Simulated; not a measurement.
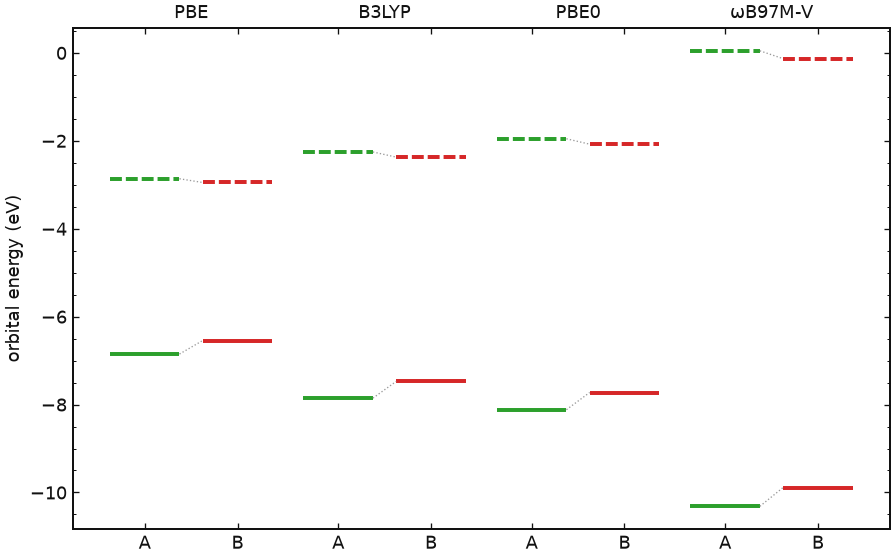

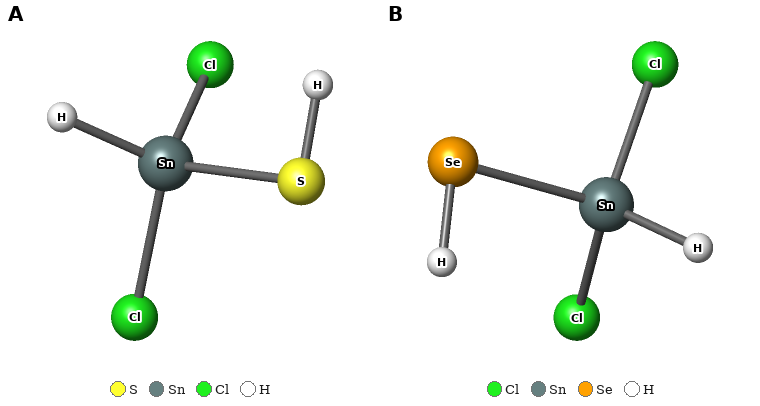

One change: A, SnH₂SCl₂ (SMILES [SH][SnH]([Cl])[Cl]), becomes B, SnH₂SeCl₂ (SMILES [Cl][SnH]([Cl])[SeH]). SH on Sn is replaced by SeH. HOMO (solid) and LUMO (dashed) computed in def2-TZVPP at PBE0-D4/def2-TZVP geometries, both minima by their frequencies, gas phase. Empty levels above zero depend strongly on the basis.

**What does the change do to HOMO and LUMO?**

PBE: the HOMO rises by 0.31 eV, the LUMO falls by 0.08 eV, and the separation goes from 3.99 to 3.59 eV. B3LYP: the HOMO rises by 0.38 eV, the LUMO falls by 0.12 eV, and the separation goes from 5.60 to 5.10 eV. PBE0: the HOMO rises by 0.39 eV, the LUMO falls by 0.12 eV, and the separation goes from 6.16 to 5.65 eV. ωB97M-V: the HOMO rises by 0.43 eV, the LUMO falls by 0.18 eV, and the separation goes from 10.36 to 9.76 eV.

**Do the functionals agree on the effect?**

They agree on the direction for both levels; the HOMO shift lies between 0.31 and 0.43 eV and the LUMO shift between −0.18 and −0.08 eV, while the separations themselves differ by up to 6.4 eV between functionals.

Known limits of this run: core potentials past krypton; spin-orbit coupling is left out, and with Sn it can shift these values.
